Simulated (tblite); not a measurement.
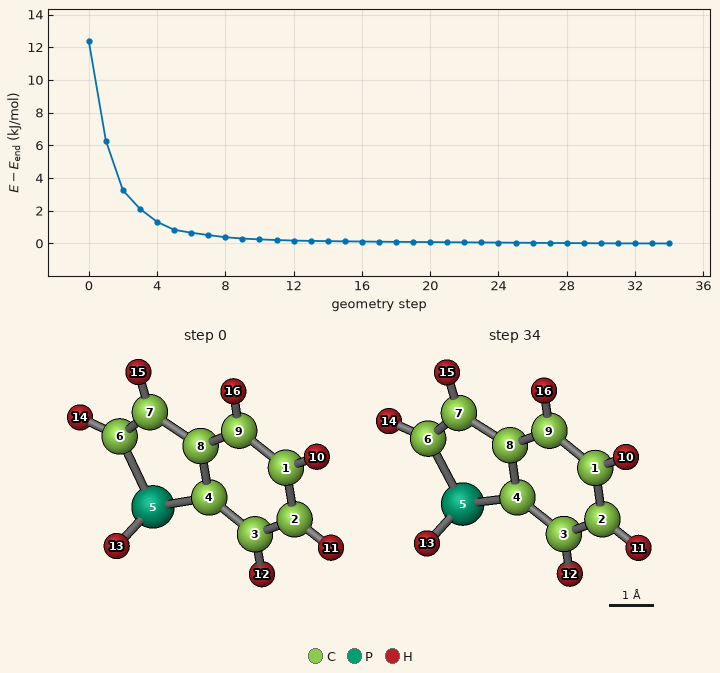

First and last geometry of a relaxation of C₈H₇P, with the history of the run. The picture is a ball-and-stick view, seen at a tilt.

These are results of tblite 0.8.0, GFN2-xTB geometry optimisation, gas phase, not measurements. 

### What do the curves and the structures tell?

It converged. The largest move after the best rigid fit is that of H13, 0.087 Å. Largest moves by element: H 0.087 Å, P 0.074 Å, C 0.059 Å. Near-neighbour distances that change, for instance: P5–C6 1.879 → 1.813 Å, C1–C2 1.408 → 1.388 Å, C2–C3 1.404 → 1.385 Å, C1–H10 1.099 → 1.080 Å. Among the angles between lasting bonds that change: C6–P5–H13 98.6° → 96.0°, C4–P5–H13 98.4° → 95.9°, C7–C8–C9 125.2° → 127.7°. After 34 geometry steps the energy has fallen by 12.4 kJ/mol.

Time and hardware: the GFN2-xTB geometry optimisation behind this (16 atoms in its input) took 0.52 s of wall time on one thread of Intel Xeon Platinum 8488C, with a peak memory of 0.18 GiB. The host was shared, so the time is rough.
